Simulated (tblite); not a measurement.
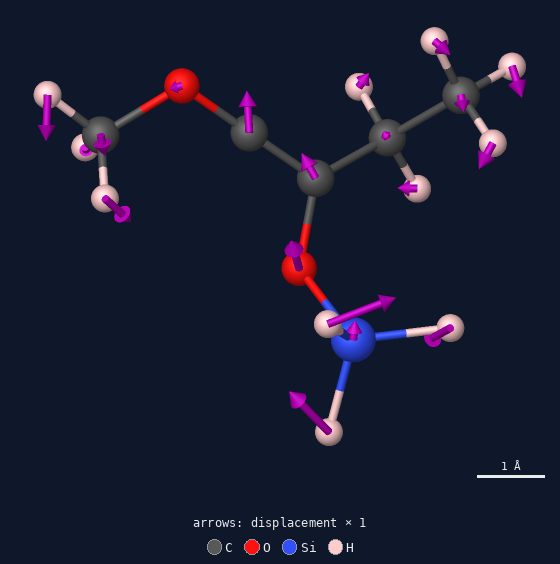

A relaxation of C5H11O2Si (multiplicity 2). The starting structure is drawn; purple arrows show the displacements, at their true length. The two geometries are superimposed by the best rigid fit.

Style: ball-and-stick. Shown at a tilt.

Method: GFN2-xTB geometry optimisation, gas phase (tblite 0.8.0). 

**Atoms of which element are displaced furthest, and by how much?**

Hydrogen: up to 1.10 Å, against 0.71 Å for oxygen.

**What did the optimiser do to the structure, and how much energy did it gain?**

The atom that moves furthest after the best rigid fit is an H atom (1.10 Å). By element the largest moves are H 1.10 Å, O 0.71 Å, C 0.64 Å, Si 0.30 Å. Among the contacts that change: O–Si 1.675 → 1.617 Å, C–O 1.342 → 1.312 Å, C–C 1.300 → 1.324 Å, H–Si 1.480 → 1.457 Å. Among the angles between lasting bonds that change: C–C–O 178.4° → 136.0°, C–O–Si 117.6° → 137.0°, O–Si–H 109.0° → 99.3°. Over 163 geometry steps the energy falls by 0.805 eV. Cost: 1.8 s on 1 thread of Arm Neoverse N1, on a shared host.
